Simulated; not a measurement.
# Cu (beta tin type): the cost of one run

Method: DFT PBE, with the methods named in each step.

## 1. Starting point

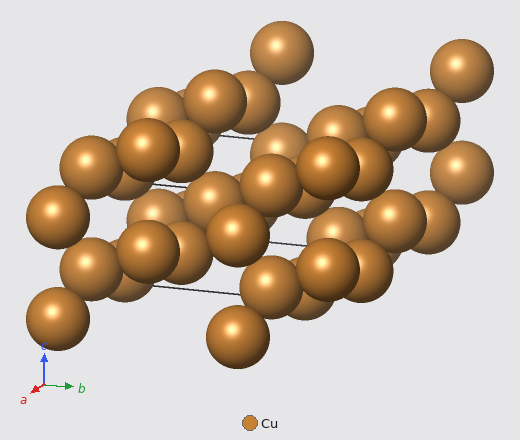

Start, viewed slightly off an axis; copper orange. 2×2×2 cells are drawn. The cell drawn here is the conventional one.

Structure file:

```cif
data_structure
_symmetry_space_group_name_H-M 'I4_1/amd:1'
_symmetry_Int_Tables_number 141
_cell_length_a 4.4734
_cell_length_b 4.4734
_cell_length_c 2.4603
_cell_angle_alpha 90.000
_cell_angle_beta 90.000
_cell_angle_gamma 90.000
_cell_volume 49.23
loop_
_atom_site_label
_atom_site_type_symbol
_atom_site_symmetry_multiplicity
_atom_site_Wyckoff_symbol
_atom_site_fract_x
_atom_site_fract_y
_atom_site_fract_z
_atom_site_occupancy
Cu1 Cu 4 b 0.00000 0.00000 0.50000 1
```

The file gives the conventional cell by its symmetry; the runs use the cell typed in the input.

Whether this phase is the stable one at these pressures isn't tested.

Atoms are numbered in the order of the input: Cu1, Cu2.

## 2. Cell relaxed at zero pressure, PAW

input.yaml reads:

```yaml
crystal:
  lattice:
    - [-2.2366815136, 2.2366815136, 1.2301748325]
    - [2.2366815136, -2.2366815136, 1.2301748325]
    - [2.2366815136, 2.2366815136, -1.2301748325]
  atoms:
    - { symbol: Cu, position: [-0.375, -0.125, -0.25] }
    - { symbol: Cu, position: [0.375, 0.125, 0.25] }
kpoints:
  mp_grid: { grid: [17, 17, 17] }
scf:
  occupations: { method: fermi_dirac, width: 0.05 }
hamiltonian:
  xc: pbe
  pseudopotentials: { kind: paw }
output:
  forces: true
  stress: true
  write_density: true
  write_potential: true
  elf: true
  volumetric_format: npy
relax:
  f_tol: 0.005
  max_steps: 40
  cell: {}
```

Launch:

```console
$ dft run input.yaml --threads 1 --pin off --max-ram 2048MiB --backend cpu --events-out ev --progress --plain --runs-dir out
```

**Question.** How long does this run take on 1 thread of Intel Xeon 6975P-C (Granite Rapids), shared host, and how much memory does it need?

About 40 s, with a peak of 0.52 GiB.
